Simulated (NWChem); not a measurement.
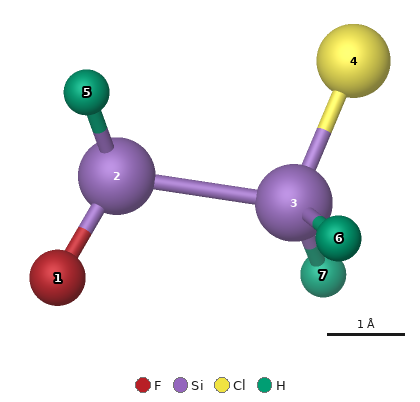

The structure (ball-and-stick view, seen at a tilt; atoms are numbered from 1 in the order of the input).

## Energy and gradient calculation, with input and output: Si$_{2}$H$_{3}$ClF (part 1 of 3)

- system: Si$_{2}$H$_{3}$ClF, multiplicity 2, SMILES F[SiH][SiH2]Cl
- method: HF/def2-SVP, UHF (NWChem 7.3.0)

The geometry comes from this level: PBE0-D4/def2-TZVP.

The input
```
START run
TITLE "ClFH3Si2"
memory 2200 mb
charge 0
GEOMETRY units au noautosym nocenter noautoz
  F     -1.34378425    -3.59860546     2.73556754
  Si    -1.63442413    -2.14257148     0.08106925
  Si     1.43071165     1.02857793    -0.33485947
  Cl     0.47828968     2.84384884    -3.64773834
  H     -4.26265522    -1.12911136    -0.04100706
  H      1.44960891     2.92680782     1.73495756
  H      3.99828253    -0.05782562    -0.61453894
END
BASIS spherical bse
  * library def2-SVP
END
SCF
  doublet
  uhf
  thresh 1e-08
  maxiter 80
END
TASK scf gradient
```

Run on 1 thread of Intel Xeon (Granite Rapids), 16 GiB of memory available, shared host.

Launch command:
```bash
nwchem run.nw > run.out
```

What the program printed
```
Northwest Computational Chemistry Package (NWChem) 7.3.0
             --------------------------------------------------------

           Job information
           ---------------

    nwchem branch   = 7.3.0
    use scalapack   = T
    input           = run.nw
    prefix          = run.
    data base       = ./run.db
    status          = startup
    nproc           =        1

           Memory information
           ------------------

    heap     =     72089596 doubles =      550.0 Mbytes
    stack    =     72089601 doubles =      550.0 Mbytes
    global   =    144179200 doubles =     1100.0 Mbytes (distinct from heap & stack)
    total    =    288358397 doubles =     2200.0 Mbytes
    verify   = yes
    hardfail = no

           Directory information
           ---------------------

  0 permanent = .
  0 scratch   = .

                                NWChem Input Module
                                -------------------

                                     ClFH3Si2
                                     --------

                             Geometry "geometry" -> ""
                             -------------------------

 Output coordinates in a.u. (scale by  1.000000000 to convert to a.u.)

  No.       Tag          Charge          X              Y              Z
 ---- ---------------- ---------- -------------- -------------- --------------
    1 F                    9.0000    -1.34378425    -3.59860546     2.73556754
    2 Si                  14.0000    -1.63442413    -2.14257148     0.08106925
    3 Si                  14.0000     1.43071165     1.02857793    -0.33485947
    4 Cl                  17.0000     0.47828968     2.84384884    -3.64773834
    5 H                    1.0000    -4.26265522    -1.12911136    -0.04100706
    6 H                    1.0000     1.44960891     2.92680782     1.73495756
    7 H                    1.0000     3.99828253    -0.05782562    -0.61453894

      Atomic Mass
      -----------

      F                 18.998400
      Si                27.976930
      Cl                34.968850
      H                  1.007825

 Effective nuclear repulsion energy (a.u.)     255.0944510831

            Nuclear Dipole moment (a.u.)
            ----------------------------
        X                 Y               Z
 ---------------- ---------------- ----------------
    -5.6298721900     2.1019422800   -39.8650954400

            XYZ format geometry
            -------------------
     7
 geometry
 F                    -0.71110005    -1.90430014     1.44760011
 Si                   -0.86490006    -1.13380008     0.04290000
 Si                    0.75710006     0.54430004    -0.17720001
 Cl                    0.25310002     1.50490011    -1.93030014
 H                    -2.25570016    -0.59750004    -0.02170000
 H                     0.76710006     1.54880011     0.91810007
 H                     2.11580015    -0.03060000    -0.32520003

 ==============================================================================
                                internuclear distances
 ------------------------------------------------------------------------------
       center one      |      center two      | atomic units |       a.u.
 ------------------------------------------------------------------------------
    2 Si               |   1 F                |     3.04152  |     3.04152
    3 Si               |   2 Si               |     4.42993  |     4.42993
    4 Cl               |   3 Si               |     3.89583  |     3.89583
    5 H                |   2 Si               |     2.81950  |     2.81950
    6 H                |   3 Si               |     2.80852  |     2.80852
    7 H                |   3 Si               |     2.80195  |     2.80195
 ------------------------------------------------------------------------------
                         number of included internuclear distances:          6
 ==============================================================================

 ==============================================================================
                                 internuclear angles
 ------------------------------------------------------------------------------
        center 1       |       center 2       |       center 3       |  degrees
 ------------------------------------------------------------------------------
    1 F                |   2 Si               |   3 Si               |   111.01
    1 F                |   2 Si               |   5 H                |   107.39
    3 Si               |   2 Si               |   5 H                |   112.56
    2 Si               |   3 Si               |   4 Cl               |   104.14
    2 Si               |   3 Si               |   6 H                |   114.79
    2 Si               |   3 Si               |   7 H                |   111.46
    4 Cl               |   3 Si               |   6 H                |   108.27
    4 Cl               |   3 Si               |   7 H                |   108.65
    6 H                |   3 Si               |   7 H                |   109.24
 ------------------------------------------------------------------------------
                            number of included internuclear angles:          9
 ==============================================================================

 Summary of "ao basis" -> "" (spherical)
 ------------------------------------------------------------------------------
       Tag                 Description            Shells   Functions and Types
 ---------------- ------------------------------  ------  ---------------------
 *                          def2-SVP                  on all atoms

                      Basis "ao basis" -> "ao basis" (spherical)
                      -----
  [basis functions not shown]

 Summary of "ao basis" -> "ao basis" (spherical)
 ------------------------------------------------------------------------------
       Tag                 Description            Shells   Functions and Types
 ---------------- ------------------------------  ------  ---------------------
 F                          def2-SVP                 6       14   3s2p1d
 Si                         def2-SVP                 8       18   4s3p1d
 Cl                         def2-SVP                 8       18   4s3p1d
 H                          def2-SVP                 3        5   2s1p

                                 NWChem SCF Module
                                 -----------------

                                     ClFH3Si2

  ao basis        = "ao basis"
  functions       =    83
  atoms           =     7
  alpha electrons =    29
  beta  electrons =    28
  charge          =   0.00
  wavefunction    = UHF
  input vectors   = atomic
  output vectors  = ./run.movecs
  use symmetry    = F
  symmetry adapt  = F

 Summary of "ao basis" -> "ao basis" (spherical)
 ------------------------------------------------------------------------------
       Tag                 Description            Shells   Functions and Types
 ---------------- ------------------------------  ------  ---------------------
 F                          def2-SVP                 6       14   3s2p1d
 Si                         def2-SVP                 8       18   4s3p1d
 Cl                         def2-SVP                 8       18   4s3p1d
 H                          def2-SVP                 3        5   2s1p

 Forming initial guess at       0.0s

      Superposition of Atomic Density Guess
      -------------------------------------

 Sum of atomic energies:       -1137.59095626

      Non-variational initial energy
      ------------------------------

 Total energy =   -1138.383753
 1-e energy   =   -2085.107755
 2-e energy   =     691.629551
 HOMO         =      -0.128239
 LUMO         =       0.015822

 Starting SCF solution at       0.2s

 ----------------------------------------------
         Quadratically convergent UHF

 Convergence threshold     :          1.000E-08
 Maximum no. of iterations :           80
 Integral*density screening:          1.000E-10
 ----------------------------------------------

              iter       energy          gnorm     gmax       time
             ----- ------------------- --------- --------- --------
                 1    -1138.1244660786  6.68D-01  9.73D-02      0.5
                 2    -1138.1982540836  6.32D-02  1.27D-02      1.5
                 3    -1138.1996671667  2.65D-03  5.70D-04      3.2
                 4    -1138.1996704491  3.91D-06  8.06D-07      5.4
                 5    -1138.1996704491  9.69D-10  1.71D-10      8.2

       Final UHF  results
       ------------------

         Total SCF energy =  -1138.199670449124
      One electron energy =  -2086.304114183912
      Two electron energy =    693.009992651676
 Nuclear repulsion energy =    255.094451083112

                       Sz =      0.5000
                 Sz(Sz+1) =      0.7500
                      S^2 =      0.7562

        Time for solution =      8.0s

          Final alpha eigenvalues
          -----------------------

              1
    1 -104.7930
    2  -68.8141
    3  -68.8066
    4  -26.2837
    5  -10.5575
    6   -8.0320
    7   -8.0295
    8   -8.0294
    9   -6.1843
   10   -6.1776
   11   -4.2995
   12   -4.2918
   13   -4.2899
   14   -4.2884
   15   -4.2871
   16   -4.2862
   17   -1.5668
   18   -1.1016
   19   -0.7870
   20   -0.7238
   21   -0.6799
   22   -0.6719
   23   -0.6144
   24   -0.5393
   25   -0.5344
   26   -0.4964
   27   -0.4565
   28   -0.4329
   29   -0.3419
   30    0.0881
   31    0.1413
   32    0.1734
   33    0.1868
   34    0.1949
   35    0.2365
   36    0.2971
   37    0.3695
   38    0.4214
   39    0.4374

          Final beta eigenvalues
          ----------------------

              1
    1 -104.7931
    2  -68.8084
    3  -68.8061
    4  -26.2802
    5  -10.5575
    6   -8.0321
    7   -8.0296
    8   -8.0294
    9   -6.1768
   10   -6.1757
   11   -4.2885
   12   -4.2878
   13   -4.2865
   14   -4.2861
   15   -4.2854
   16   -4.2785
   17   -1.5581
   18   -1.1018
   19   -0.7651
   20   -0.7173
   21   -0.6692
   22   -0.6534
   23   -0.5869
   24   -0.5353
   25   -0.5332
   26   -0.4930
   27   -0.4548
   28   -0.4170
   29    0.0301
   30    0.1007
   31    0.1647
   32    0.1941
   33    0.2016
   34    0.2068
   35    0.2512
   36    0.3143
   37    0.3804
   38    0.4288
   39    0.4560

                    UHF Final Alpha Molecular Orbital Analysis
                    ------------------------------------------

 Vector   18  Occ=1.000000D+00  E=-1.101621D+00
              MO Center=  3.0D-01,  1.4D+00, -1.8D+00, r^2= 9.2D-01
   Bfn.  Coefficient  Atom+Function         Bfn.  Coefficient  Atom+Function
  ----- ------------  ---------------      ----- ------------  ---------------
    53      0.676492  4 Cl s                 52     -0.510497  4 Cl s
    54      0.407388  4 Cl s

 Vector   19  Occ=1.000000D+00  E=-7.870040D-01
              MO Center= -5.1D-01, -1.0D+00,  5.8D-01, r^2= 3.1D+00
   Bfn.  Coefficient  Atom+Function         Bfn.  Coefficient  Atom+Function
  ----- ------------  ---------------      ----- ------------  ---------------
    17      0.480692  2 Si s                  6      0.334194  1 F  pz
    16      0.292718  2 Si s                 35      0.275362  3 Si s
     9     -0.214533  1 F  pz                 5     -0.190997  1 F  py
    34      0.173055  3 Si s

 Vector   20  Occ=1.000000D+00  E=-7.238137D-01
              MO Center=  3.1D-01, -1.2D-01,  2.4D-01, r^2= 4.7D+00
   Bfn.  Coefficient  Atom+Function         Bfn.  Coefficient  Atom+Function
  ----- ------------  ---------------      ----- ------------  ---------------
    35      0.475209  3 Si s                  6     -0.321470  1 F  pz
    34      0.289325  3 Si s                  9      0.211291  1 F  pz
    74      0.164279  6 H  s                 79      0.159086  7 H  s
    53     -0.158240  4 Cl s

 Vector   21  Occ=1.000000D+00  E=-6.798781D-01
              MO Center= -7.2D-01, -1.8D+00,  1.3D+00, r^2= 9.0D-01
   Bfn.  Coefficient  Atom+Function         Bfn.  Coefficient  Atom+Function
  ----- ------------  ---------------      ----- ------------  ---------------
     5      0.484844  1 F  py                 8     -0.342807  1 F  py
     6      0.304397  1 F  pz                 4     -0.255138  1 F  px
     9     -0.212663  1 F  pz                 7      0.179201  1 F  px
```

Time and hardware: the NWChem run behind this (7 atoms in its input) needed 11 s on one thread of Intel Xeon 6975P-C (Granite Rapids). The machine was shared with other jobs, which can slow a run.
